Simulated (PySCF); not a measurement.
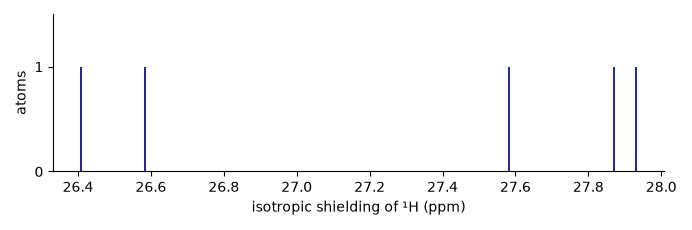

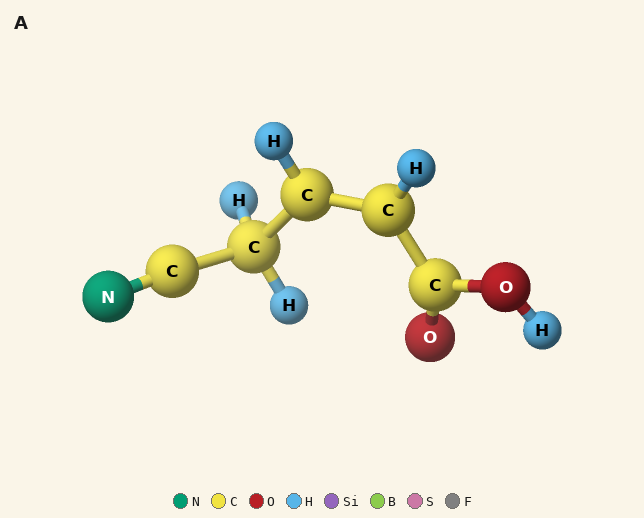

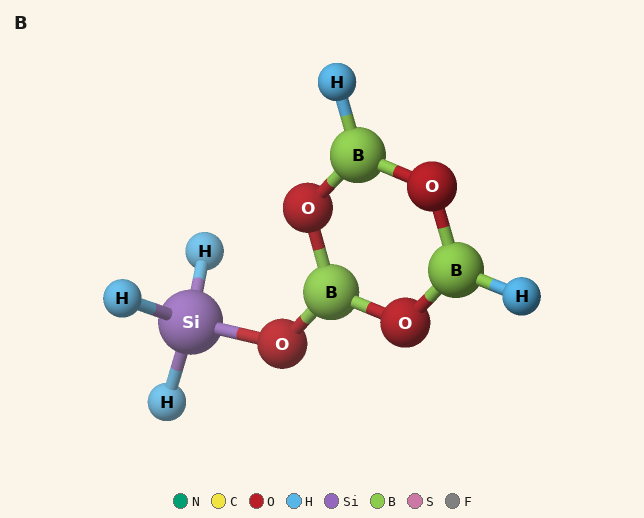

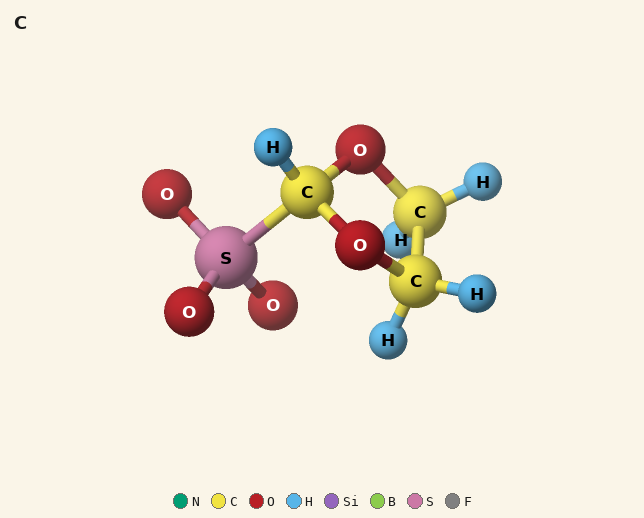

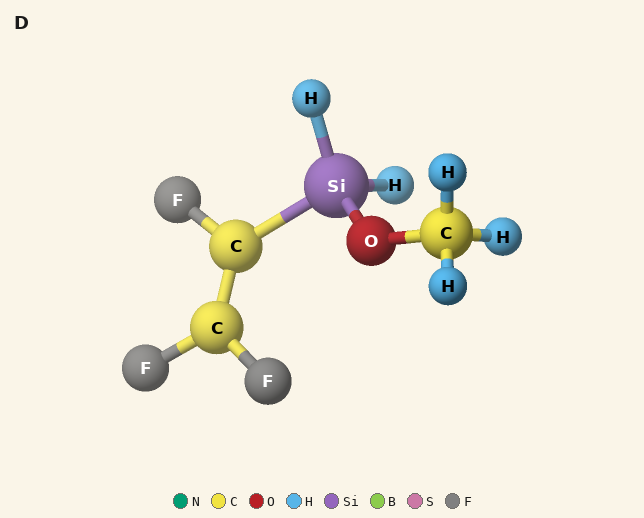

The sticks are computed shieldings of one of the molecules, for one fixed geometry (GFN2-xTB) with near-equal lines merged to their mean. Low shielding means a high chemical shift. Method: GIAO PBE0/pcSseg-1 NMR shielding, non-relativistic, gas phase (PySCF 2.14.0).

### Match the spectrum to a structure.

D, `CO[SiH2]C(F)=C(F)F`. Its 5 H atoms give lines at 26.41, 26.58, 27.58, 27.87, 27.93 ppm.

The geometry is semi-empirical. Around Si such bond lengths and angles can be off by a tenth of an ångström or more and by several degrees, and values that hang on the shape move with them.

Time and hardware: 4 timed runs behind this (PBE0/pcSseg-1 NMR shielding; inputs of 13 to 14 atoms) took 15 to 27 s of wall time each, on one thread of various AMD EPYC, Arm Neoverse and Intel Xeon processors. The hosts were shared with other jobs.
